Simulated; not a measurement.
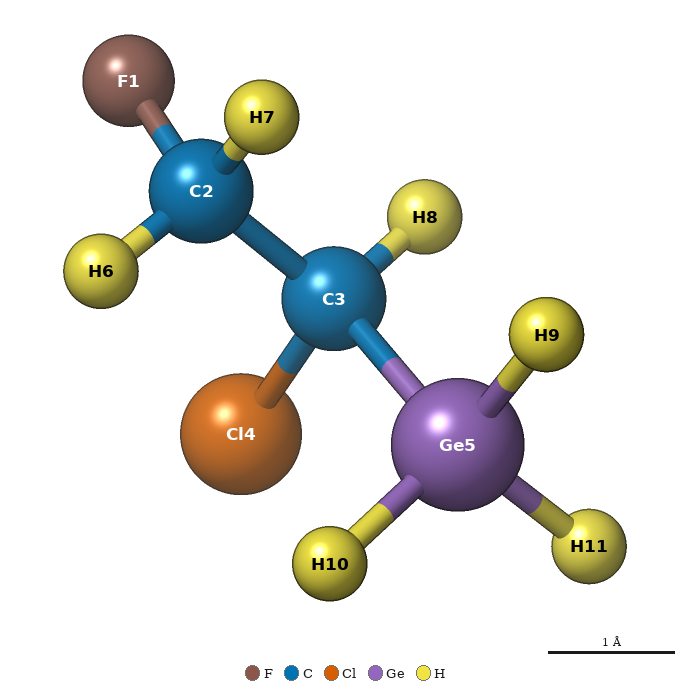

Atoms carry their numbers in the input. The geometry was computed by an optimisation with PBE-D4/def2-SVP. No frequency run is at hand to confirm it as a minimum.

Q: How are the neighbours of atom 5 arranged?

A: Ge5 has 4 neighbours (C3 at 1.99, H9 at 1.55, H10 at 1.55, H11 at 1.54 Å); the arrangement is tetrahedral.

Q: Describe the coordination of atom 2.

A: C2 has 4 neighbours (F1 at 1.38, C3 at 1.51, H6 at 1.11, H7 at 1.12 Å); the arrangement is tetrahedral.

Q: How are the neighbours of atom 3 arranged?

A: C3 has 4 neighbours (C2 at 1.51, Cl4 at 1.82, Ge5 at 1.99, H8 at 1.11 Å); the arrangement is tetrahedral.

Q: What is the dihedral angle F1–C2–C3–Ge5?

A: 175° in size, that is anti.

The run behind this (11 atoms in its input) needed 14 s (wall time) on 2 threads of AMD EPYC 7R13. The host was shared, and the program was a development build.
